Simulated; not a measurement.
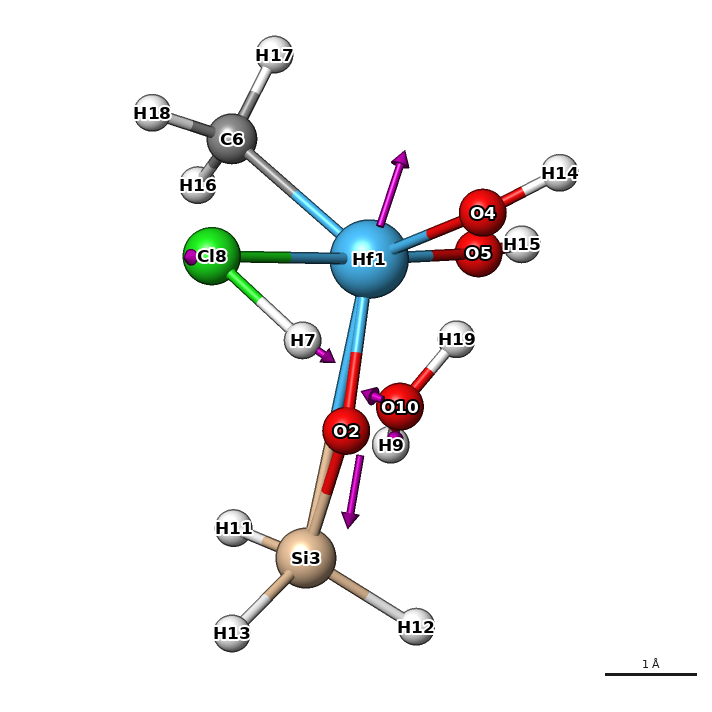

Arrows show the forces on the atoms, 0.4 Å of arrow for 1 eV/Å; forces under a tenth of the largest aren't drawn. The species is neutral and a spin singlet. Level of theory: PBE0-D4/def2-SVP.

Question: On which atom is the force largest, and how large is it?

Answer: On Hf1: 2.31 eV/Å.

Question: Along which bond is the force strongest?

Answer: Hf1–O2, now 1.926 Å: the forces push its atoms apart, so a first step downhill lengthens it.

Run time: the PBE0-D4/def2-SVP run behind this (19 atoms in its input) took 3.7 min (wall time) on one NVIDIA H100 GPU, with 4 threads of AMD EPYC 7R13. The host and GPU were shared with other jobs. The program was a development build.
